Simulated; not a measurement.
# Cl2FHHfO: molecular dynamics, part 2 of 2

The plan is to follow the molecule's vibrations and see whether its bonds hold. The start is relaxed first. Runs: 177 steps of 1 fs at constant energy, with velocities drawn for 500 K; 250 steps of 0.25 fs at constant energy, with velocities drawn for 700 K.

RKS PBE/def2-SVP. Earlier steps stand in the parts before.

### Step 6. Snapshots as a file

Positions (Å) and forces (eV/Å):

```xyz
6
time_fs=22.0 T=223 dE=0.1452
Hf   -0.087   -0.137   -0.010    0.697    1.951    0.151
F     0.065    0.052    1.883   -0.207   -0.144    0.176
O     1.738   -0.289   -0.561    1.154   -0.084    0.147
H     2.707   -0.234   -0.349   -1.128   -0.075   -0.317
Cl   -0.980    1.926   -0.866    0.213   -0.487    0.198
Cl   -1.410   -1.857   -0.736   -0.729   -1.161   -0.355
6
time_fs=44.0 T=213 dE=0.1515
Hf   -0.081   -0.127   -0.004    0.238    0.113    0.187
F     0.140    0.105    1.894   -0.334   -0.171   -0.293
O     1.774   -0.275   -0.516   -1.807   -0.379   -0.640
H     2.631   -0.082   -0.175    1.517    0.296    0.487
Cl   -0.988    1.874   -0.860    0.077    0.007    0.030
Cl   -1.489   -1.894   -0.801    0.308    0.134    0.228
6
time_fs=66.0 T=59 dE=0.2315
Hf   -0.070   -0.113    0.004   -0.588   -1.361   -0.491
F     0.140    0.122    1.874   -0.259   -0.035    0.500
O     1.754   -0.280   -0.504    1.735    0.316   -0.065
H     2.725   -0.063   -0.375   -1.514   -0.380   -0.258
Cl   -0.988    1.827   -0.852   -0.184    0.699   -0.233
Cl   -1.536   -1.926   -0.842    0.810    0.761    0.545
6
time_fs=88.0 T=335 dE=0.0875
Hf   -0.069   -0.127    0.004    0.301    0.166    0.312
F     0.072    0.121    1.918   -0.252   -0.234   -0.511
O     1.759   -0.287   -0.548   -1.624   -0.050    0.386
H     2.643   -0.280   -0.876    1.211   -0.004   -0.451
Cl   -1.004    1.853   -0.867    0.086    0.003    0.017
Cl   -1.488   -1.870   -0.816    0.278    0.118    0.246
6
time_fs=111.0 T=257 dE=0.1259
Hf   -0.065   -0.136    0.010    0.229    1.867   -0.264
F    -0.056    0.067    1.898    0.035   -0.129    0.542
O     1.720   -0.315   -0.641   -0.236   -0.016    0.283
H     2.373   -0.544   -1.302    0.494   -0.115   -0.368
Cl   -1.011    1.884   -0.882    0.258   -0.445    0.184
Cl   -1.409   -1.809   -0.762   -0.780   -1.162   -0.376
6
time_fs=133.0 T=315 dE=0.0983
Hf   -0.055   -0.104    0.011    0.150   -0.111    0.072
F    -0.172   -0.021    1.944    0.251   -0.051   -0.483
O     1.704   -0.378   -0.753    0.389   -0.337   -0.630
H     2.329   -0.679   -1.469   -0.809    0.440    1.026
Cl   -0.987    1.865   -0.876    0.019    0.082   -0.017
Cl   -1.412   -1.872   -0.745    0.000   -0.023    0.032
6
time_fs=155.0 T=140 dE=0.1904
Hf   -0.045   -0.073    0.013   -1.296   -1.670   -0.230
F    -0.230   -0.117    1.921    0.313    0.121    0.132
O     1.620   -0.435   -0.806   -0.918    0.433    0.855
H     2.422   -0.622   -1.249    1.597   -0.378   -0.832
Cl   -0.961    1.859   -0.873   -0.223    0.676   -0.224
Cl   -1.420   -1.945   -0.728    0.528    0.818    0.299
6
time_fs=177.0 T=252 dE=0.1308
Hf   -0.061   -0.080    0.007    0.038   -0.623   -0.722
F    -0.214   -0.187    1.913    0.252    0.195    0.059
O     1.647   -0.460   -0.826    0.973    0.129    0.451
H     2.630   -0.608   -0.901   -1.348    0.164    0.071
Cl   -0.958    1.925   -0.892    0.070   -0.069    0.133
Cl   -1.370   -1.927   -0.677    0.014    0.203    0.008
```

Reading of run 1. The temperature starts at 500 K and averages 260 K in the second half, where it ranges from 137 to 380 K. About half is expected from a start at a minimum: kinetic energy passes into potential energy until both shares match. The total energy strays from its start by at most 0.69 meV/atom, 3.3 % of the mean kinetic energy, fair for a step of 1 fs. No bond forms or breaks.

### Step 7. Run 2

250 steps of 0.25 fs at constant energy, with velocities drawn for 700 K, starting from the last frame of an earlier run, with new velocities.

File input.yaml:

```yaml
crystal:
  periodic: [false, false, false]
  atoms:
    - { symbol: Hf, position_ang: [-0.061186, -0.080362, 0.007391] }
    - { symbol: F, position_ang: [-0.214302, -0.186863, 1.91251] }
    - { symbol: O, position_ang: [1.647332, -0.4599, -0.825732] }
    - { symbol: H, position_ang: [2.630053, -0.607869, -0.90104] }
    - { symbol: Cl, position_ang: [-0.957995, 1.924734, -0.891582] }
    - { symbol: Cl, position_ang: [-1.370302, -1.926596, -0.677113] }
basis:
  gaussian: { orbitals: def2-SVP }
hamiltonian:
  xc: pbe
md:
  timestep: 0.25
  n_steps: 250
  ensemble: nve
  temperature: 700.0
  initial_velocities: maxwell_boltzmann
  seed: 117220
```

The run is started by

```console
dft run input.yaml --threads 2 --pin off --max-ram 3072MiB --backend cpu --events-out ev --progress --plain --runs-dir out
```

Output (excerpt; [...] marks lines left out):

```text
Warning: RAYON_NUM_THREADS=2 ignored (pool sized by the plan → 2); use --threads N
[...]
Functional definition: PBE
[...]
1053 factors; their error is unknown
[...]
mean field -31114.87427953 eV, -1143.4505393535 hartree, gradient 2.3e-5 eV, S^2 0.000000; 0 other end points of the search recorded, 0 dependent functions left out
[...]
reference -31114.87435279 eV, -1143.4505420459 hartree; 32, 32 occupied and 69, 69 virtual orbitals, 1053 factors
md step     0: t =     0.00 fs  T =   700.0 K  F+E_penalty+E_count = -31114.87427953 eV  E_kin = 0.361928 eV  conserved = -31114.51235154 eV  (28 SCF iters)
[...]
md step    18: t =     4.50 fs  T =   676.1 K  F+E_penalty+E_count = -31114.86197288 eV  E_kin = 0.349585 eV  conserved = -31114.51238761 eV  (33 SCF iters)
[...]
md step    36: t =     9.00 fs  T =   590.1 K  F+E_penalty+E_count = -31114.81738584 eV  E_kin = 0.305103 eV  conserved = -31114.51228300 eV  (32 SCF iters)
[...]
md step    54: t =    13.50 fs  T =   560.5 K  F+E_penalty+E_count = -31114.80208104 eV  E_kin = 0.289789 eV  conserved = -31114.51229206 eV  (32 SCF iters)
[...]
md step    72: t =    18.00 fs  T =   562.3 K  F+E_penalty+E_count = -31114.80296461 eV  E_kin = 0.290729 eV  conserved = -31114.51223603 eV  (31 SCF iters)
md step    73: t =    18.25 fs  T =   556.8 K  F+E_penalty+E_count = -31114.80009218 eV  E_kin = 0.287882 eV  conserved = -31114.51221010 eV  (31 SCF iters)
md step    74: t =    18.50 fs  T =   555.2 K  F+E_penalty+E_count = -31114.79923928 eV  E_kin = 0.287043 eV  conserved = -31114.51219659 eV  (31 SCF iters)
```

### Step 8. The output, continued: dynamics from the last frame of an earlier run

The log, continued (excerpt; [...] marks lines left out):

```text
md step    75: t =    18.75 fs  T =   557.8 K  F+E_penalty+E_count = -31114.80062219 eV  E_kin = 0.288426 eV  conserved = -31114.51219631 eV  (31 SCF iters)
[...]
md step    99: t =    24.75 fs  T =   716.6 K  F+E_penalty+E_count = -31114.88303905 eV  E_kin = 0.370528 eV  conserved = -31114.51251094 eV  (31 SCF iters)
[...]
md step   123: t =    30.75 fs  T =   700.9 K  F+E_penalty+E_count = -31114.87474163 eV  E_kin = 0.362404 eV  conserved = -31114.51233759 eV  (31 SCF iters)
[...]
md step   147: t =    36.75 fs  T =   590.5 K  F+E_penalty+E_count = -31114.81756903 eV  E_kin = 0.305312 eV  conserved = -31114.51225679 eV  (32 SCF iters)
[...]
md step   170: t =    42.50 fs  T =   578.9 K  F+E_penalty+E_count = -31114.81179950 eV  E_kin = 0.299306 eV  conserved = -31114.51249355 eV  (31 SCF iters)
md step   171: t =    42.75 fs  T =   572.9 K  F+E_penalty+E_count = -31114.80869312 eV  E_kin = 0.296228 eV  conserved = -31114.51246553 eV  (31 SCF iters)
```

### Step 9. More of the same log: dynamics from the last frame of an earlier run

Output, continued (excerpt; [...] marks lines left out):

```text
md step   172: t =    43.00 fs  T =   563.2 K  F+E_penalty+E_count = -31114.80360779 eV  E_kin = 0.291183 eV  conserved = -31114.51242462 eV  (31 SCF iters)
[...]
md step   191: t =    47.75 fs  T =   558.7 K  F+E_penalty+E_count = -31114.80131284 eV  E_kin = 0.288873 eV  conserved = -31114.51244017 eV  (31 SCF iters)
[...]
md step   210: t =    52.50 fs  T =   490.2 K  F+E_penalty+E_count = -31114.76571754 eV  E_kin = 0.253427 eV  conserved = -31114.51229017 eV  (31 SCF iters)
[...]
md step   229: t =    57.25 fs  T =   382.1 K  F+E_penalty+E_count = -31114.70977973 eV  E_kin = 0.197544 eV  conserved = -31114.51223605 eV  (32 SCF iters)
[...]
md step   248: t =    62.00 fs  T =   252.5 K  F+E_penalty+E_count = -31114.64277533 eV  E_kin = 0.130576 eV  conserved = -31114.51219953 eV  (31 SCF iters)
md step   249: t =    62.25 fs  T =   246.5 K  F+E_penalty+E_count = -31114.63964803 eV  E_kin = 0.127452 eV  conserved = -31114.51219618 eV  (31 SCF iters)
[...]
md step   250: t =    62.50 fs  T =   244.7 K  F+E_penalty+E_count = -31114.63872481 eV  E_kin = 0.126519 eV  conserved = -31114.51220560 eV  (49 SCF iters)
Total energy: -31114.63879776 eV, -1143.4418855580 hartree
Atom 0 at    -0.037615    -0.139207    -0.010226 Å, force     0.463147     1.056529     1.944791 eV/Å
Atom 1 at     0.032955     0.305159     1.919996 Å, force    -0.201815    -0.698058    -1.405343 eV/Å
Atom 2 at     1.821566    -0.475685    -0.431341 Å, force     0.834820    -0.859921    -1.339430 eV/Å
Atom 3 at     2.486238    -0.959424    -1.019687 Å, force    -1.137896     0.943379     1.065019 eV/Å
Atom 4 at    -1.159741     1.778387    -0.779879 Å, force     0.271656     0.217763    -0.258383 eV/Å
Atom 5 at    -1.494290    -1.730538    -0.878749 Å, force    -0.229912    -0.659691    -0.006653 eV/Å
Dipole moment:     0.497489    -0.373663    -0.341199 e Å
```

It took 26 min on 2 threads of Intel Xeon at 2.50GHz (Skylake/Cascade Lake), shared host; peak memory 0.21 GiB.

### Step 10. What the atoms did

One step in 13; energies are changes from step 0:

| time (fs) | T (K) | potential energy change (meV/atom) | total energy change (meV/atom) |
| --- | --- | --- | --- |
| 0.0 | 700 | 0.0 | 0.00 |
| 3.2 | 718 | -1.5 | -0.02 |
| 6.5 | 637 | 5.4 | 0.00 |
| 9.8 | 555 | 12.5 | 0.03 |
| 13.0 | 590 | 9.5 | -0.01 |
| 16.2 | 615 | 7.3 | -0.03 |
| 19.5 | 590 | 9.5 | 0.01 |
| 22.8 | 620 | 6.9 | 0.03 |
| 26.0 | 700 | 0.0 | 0.00 |
| 29.2 | 743 | -3.7 | -0.02 |
| 32.5 | 681 | 1.6 | 0.00 |
| 35.8 | 593 | 9.2 | 0.02 |
| 39.0 | 595 | 9.0 | -0.01 |
| 42.2 | 580 | 10.3 | -0.03 |
| 45.5 | 518 | 15.7 | 0.01 |
| 48.8 | 507 | 16.6 | 0.03 |
| 52.0 | 523 | 15.2 | -0.01 |
| 55.2 | 481 | 18.9 | -0.02 |
| 58.5 | 357 | 29.6 | 0.01 |
| 61.8 | 263 | 37.7 | 0.02 |
| 62.5 | 245 | 39.3 | 0.02 |

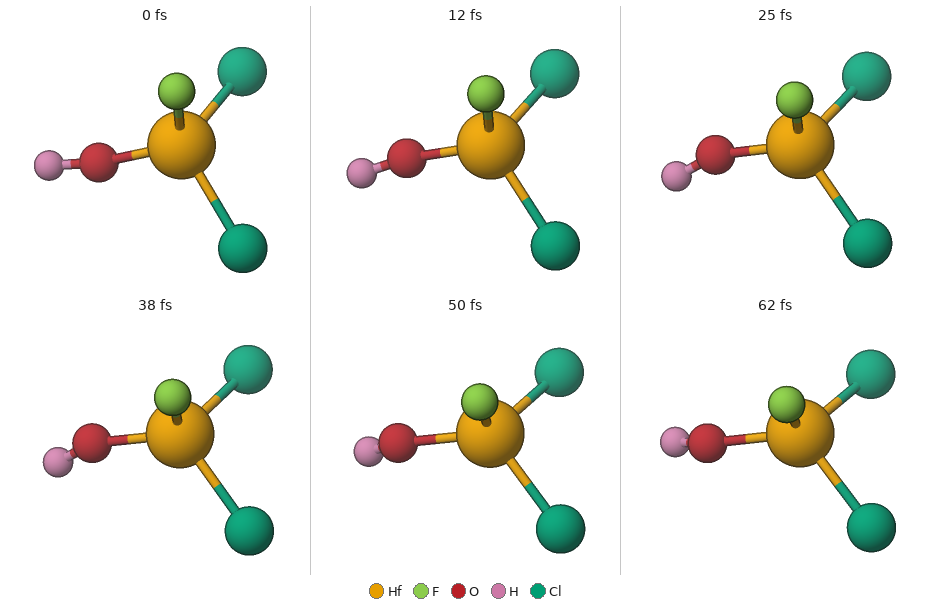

Six frames of the run, seen from a chosen angle. Sticks join atoms within a bonding distance in each frame.

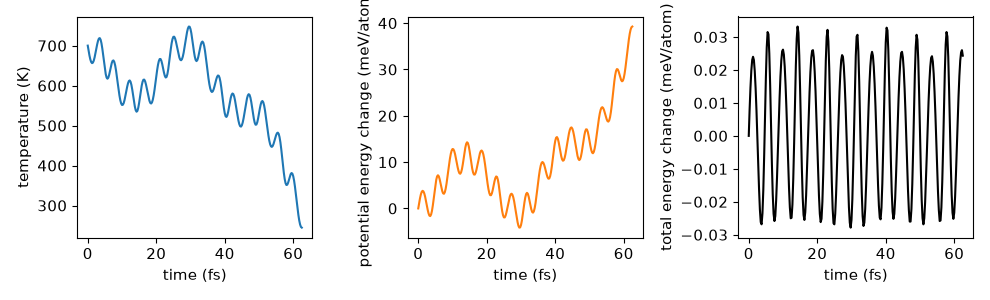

Time series of the run, each on its own scale.

### Step 11. Snapshots as a file

Positions (Å) and forces (eV/Å):

```xyz
6
time_fs=7.8 T=659 dE=0.0210
Hf   -0.051   -0.082    0.002   -0.192   -0.895    0.698
F    -0.208   -0.125    1.972    0.339    0.160   -1.419
O     1.668   -0.504   -0.790   -0.274    0.449    0.491
H     2.625   -0.520   -0.963   -0.239   -0.051    0.010
Cl   -0.995    1.905   -0.876    0.154   -0.084    0.088
Cl   -1.396   -1.915   -0.712    0.212    0.421    0.133
6
time_fs=15.5 T=587 dE=0.0586
Hf   -0.042   -0.086   -0.001   -0.807   -0.788    1.338
F    -0.191   -0.059    1.992    0.350    0.028   -1.816
O     1.675   -0.532   -0.737   -1.216    0.356    0.629
H     2.572   -0.469   -1.030    1.137   -0.014   -0.395
Cl   -1.030    1.885   -0.860    0.218   -0.060    0.033
Cl   -1.419   -1.897   -0.745    0.318    0.478    0.211
6
time_fs=23.5 T=641 dE=0.0307
Hf   -0.035   -0.093    0.000   -1.390   -0.474    1.004
F    -0.163    0.010    1.957    0.276   -0.095   -1.123
O     1.682   -0.546   -0.673   -1.254    0.154    0.800
H     2.509   -0.468   -1.100    1.804    0.040   -0.891
Cl   -1.062    1.863   -0.842    0.252    0.003   -0.029
Cl   -1.437   -1.870   -0.776    0.313    0.372    0.239
6
time_fs=31.2 T=673 dE=0.0143
Hf   -0.033   -0.102    0.004   -1.204   -0.281   -0.508
F    -0.128    0.074    1.891    0.140   -0.087    0.527
O     1.707   -0.549   -0.616   -1.154    0.191    0.978
H     2.466   -0.526   -1.156    1.765   -0.051   -1.143
Cl   -1.089    1.842   -0.825    0.249    0.080   -0.081
Cl   -1.450   -1.838   -0.801    0.205    0.148    0.227
6
time_fs=39.0 T=595 dE=0.0543
Hf   -0.035   -0.111    0.006   -0.323   -0.256   -1.998
F    -0.088    0.136    1.841    0.033    0.030    1.972
O     1.751   -0.543   -0.565   -0.797    0.346    0.584
H     2.460   -0.630   -1.190    0.828   -0.132   -0.606
Cl   -1.113    1.822   -0.810    0.230    0.149   -0.127
Cl   -1.459   -1.804   -0.824    0.029   -0.136    0.176
6
time_fs=47.0 T=579 dE=0.0626
Hf   -0.038   -0.121    0.003    0.537    0.034   -1.244
F    -0.045    0.200    1.846   -0.017   -0.088    1.283
O     1.798   -0.529   -0.517   -0.594    0.250   -0.032
H     2.468   -0.761   -1.179   -0.005    0.029    0.088
Cl   -1.133    1.804   -0.796    0.227    0.188   -0.183
Cl   -1.468   -1.771   -0.843   -0.148   -0.414    0.088
6
time_fs=54.8 T=469 dE=0.1194
Hf   -0.039   -0.131   -0.005    0.826    0.606    0.715
F    -0.004    0.259    1.889   -0.100   -0.440   -0.436
O     1.822   -0.505   -0.471    0.073   -0.289   -0.901
H     2.477   -0.879   -1.123   -0.796    0.520    0.847
Cl   -1.148    1.789   -0.786    0.244    0.205   -0.232
Cl   -1.479   -1.746   -0.861   -0.247   -0.602    0.007
6
time_fs=62.5 T=245 dE=0.2356
Hf   -0.038   -0.139   -0.010    0.463    1.056    1.945
F     0.033    0.305    1.920   -0.202   -0.698   -1.405
O     1.822   -0.476   -0.431    0.835   -0.860   -1.339
H     2.486   -0.959   -1.020   -1.138    0.943    1.065
Cl   -1.160    1.778   -0.780    0.272    0.218   -0.258
Cl   -1.494   -1.730   -0.879   -0.230   -0.660   -0.007
```

On run 2: The temperature starts at 700 K and averages 518 K in the second half, where it ranges from 245 to 710 K. The total energy strays from its start by at most 0.03 meV/atom, under 0.1 % of the mean kinetic energy, so a step of 0.25 fs is short enough over this time. No bond forms or breaks.

### Step 12. Results

What follows sums up all 2 parts.

| quantity | value |
| --- | --- |
| relaxation of the start | 8 moves, 0.804 eV lower |
| run 1: length | 177 steps of 1 fs |
| run 1: temperature, first and last step | 500 and 252 K |
| run 1: temperature, second half | mean 260 K, from 137 to 380 K |
| run 1: potential energy, second half | +21 meV/atom from this run's first step |
| run 1: largest change of the total energy | 0.69 meV/atom |
| run 1: bonds formed or broken | 0 |
| run 2: length | 250 steps of 0.25 fs |
| run 2: temperature, first and last step | 700 and 245 K |
| run 2: temperature, second half | mean 518 K, from 245 to 710 K |
| run 2: potential energy, second half | +16 meV/atom from this run's first step |
| run 2: largest change of the total energy | 0.03 meV/atom |
| run 2: bonds formed or broken | 0 |

In words: Mean temperatures of the second halves: 260 K, 518 K. No bond formed or broke in any run. A run of 62 fs with 6 atoms shows the motion but fixes no equilibrium value. The nuclei move classically, without zero-point motion, which matters most for hydrogen.
